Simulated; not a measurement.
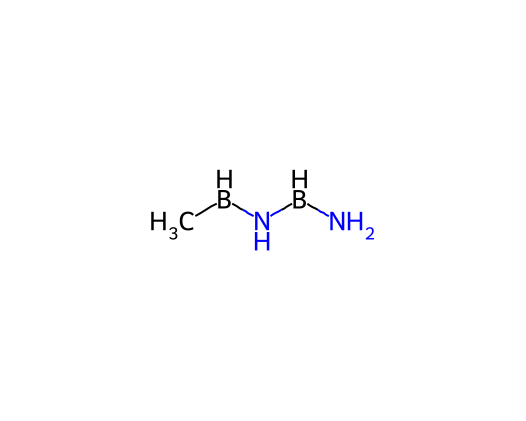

2D structure.

Write the SMILES.

CBNBN

What is the molecular formula?

CH8B2N2.

An optimisation with PBE0-D4/def2-TZVP gave a structure of which point group?

Cs. Other conformers may differ.

The parts below concern this one geometry. Atoms keep their numbers from picture to picture. The geometry was computed by an optimisation with PBE0-D4/def2-TZVP.

**Dipole moment**

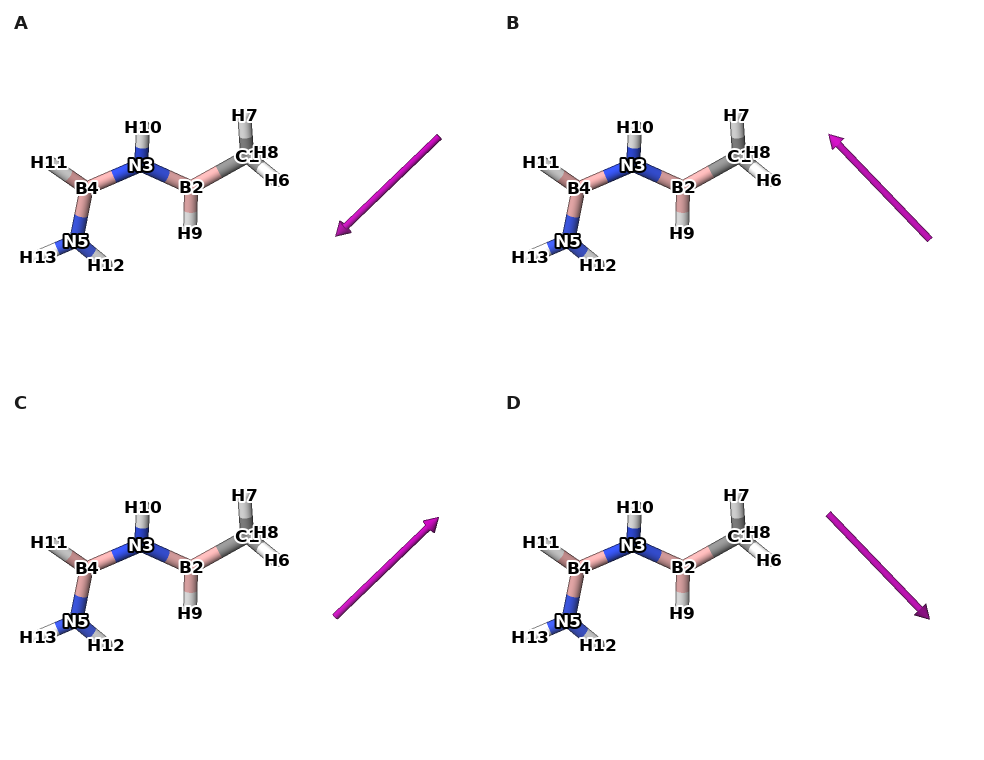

The same molecule four times, each with an arrow. Method: RKS B3LYP-D4/def2-TZVPP.

Which arrow points along the dipole moment, from the negative to the positive end?

A. The dipole moment is 0.51 D; it points from the side of H7 to the side of H13 (the outermost atoms at the two ends).

**Vibrations**

Harmonic vibrations computed with RKS PBE0-D4/def2-TZVP at a stationary point of the same level.

List the wavenumbers.

33 modes: 116, 131, 183, 185, 340, 487, 531, 618, 646, 764, 825, 905, 935, 968, 980, 1033, 1136, 1172, 1275, 1328, 1427, 1451, 1453, 1498, 1631, 2554, 2601, 3031, 3093, 3113, 3602, 3632, 3740 cm⁻¹.

**Charges**

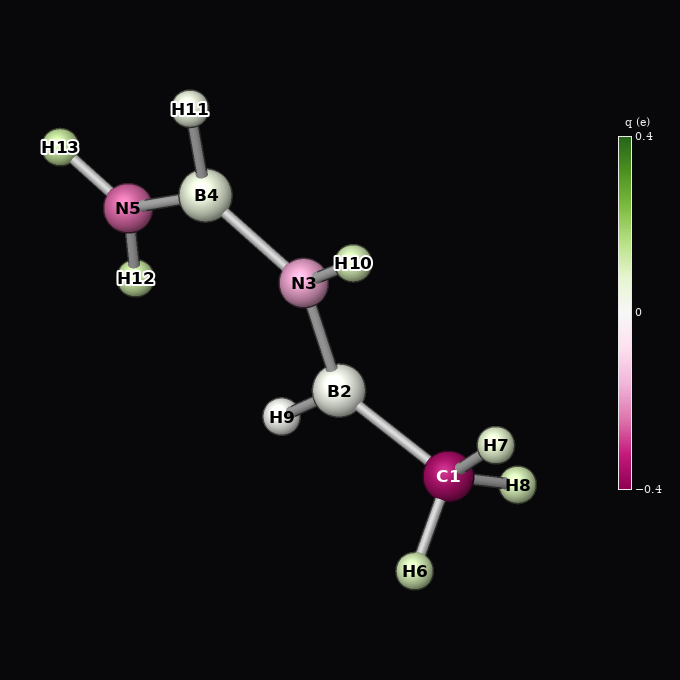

Atoms are coloured by their Mulliken charges. Level of theory: RKS ωB97M-V/def2-TZVPP.

Which atom carries the highest charge (most positive or least negative)?

H12, H13 (0.13 e).

And the lowest?

C1 (−0.35 e).

List the Mulliken charges.

| atom | value (e) |
| --- | --- |
| C1 | −0.35 |
| B2 | 0.02 |
| N3 | −0.18 |
| B4 | 0.05 |
| N5 | −0.25 |
| H6 | 0.11 |
| H7 | 0.08 |
| H8 | 0.11 |
| H9 | 0.01 |
| H10 | 0.11 |
| H11 | 0.05 |
| H12 | 0.13 |
| H13 | 0.13 |

Mulliken values depend strongly on the basis set and can even reverse the polarity of a bond.

Wall time of the runs with 13 atoms in the input: B3LYP-D4/def2-TZVPP single point, 4.1 s; wB97M-V/def2-TZVPP single point, 10 s; PBE0-D4/def2-TZVP relaxation, 18 s; PBE0-D4/def2-TZVP vibrational analysis, 87 s. They ran on 4 threads of Arm Neoverse V1 (where recorded). This isn't a like-for-like benchmark. Some hosts were shared with other jobs. The program was a development build.
